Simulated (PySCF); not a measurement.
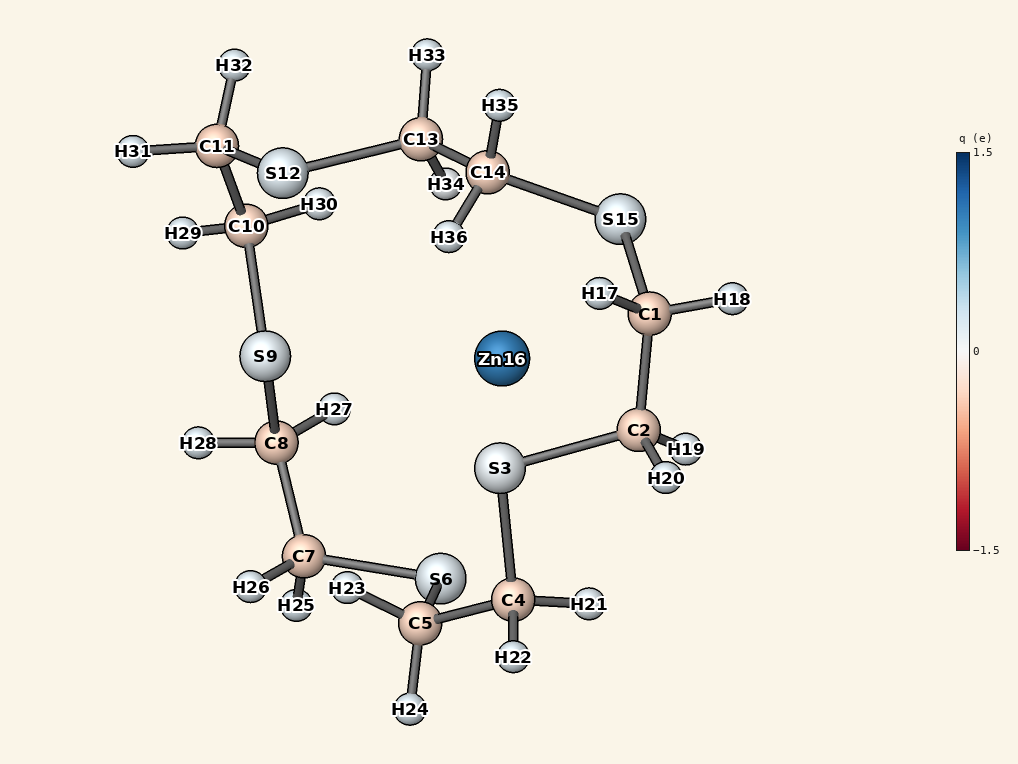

Atoms are coloured by their IAO charges. The species has charge +2 and is a spin singlet. The geometry was computed by an optimisation with GFN2-xTB. No frequency run is at hand to confirm it as a minimum. Level of theory: B3LYP/def2-SVP, gas phase (PySCF 2.14.0).

List the IAO charges.

```
atom  value (e)
  C1      −0.32
  C2      −0.31
  S3       0.10
  C4      −0.31
  C5      −0.32
  S6       0.15
  C7      −0.32
  C8      −0.33
  S9       0.14
 C10      −0.32
 C11      −0.33
 S12       0.17
 C13      −0.31
 C14      −0.32
 S15       0.17
Zn16       1.02
 H17       0.18
 H18       0.20
 H19       0.15
 H20       0.19
 H21       0.16
 H22       0.19
 H23       0.16
 H24       0.19
 H25       0.20
 H26       0.17
 H27       0.15
 H28       0.19
 H29       0.18
 H30       0.15
 H31       0.19
 H32       0.18
 H33       0.18
 H34       0.06
 H35       0.19
 H36       0.15
```

The geometry is semi-empirical. Around Zn such bond lengths and angles can be off by a tenth of an ångström or more and by several degrees, and values that hang on the shape move with them.

Cost: the PySCF run behind this (36 atoms in its input) took 69 s on one thread of Intel Xeon 6975P-C, with a peak memory of 0.66 GiB. The host was shared with other jobs, which can slow a run.
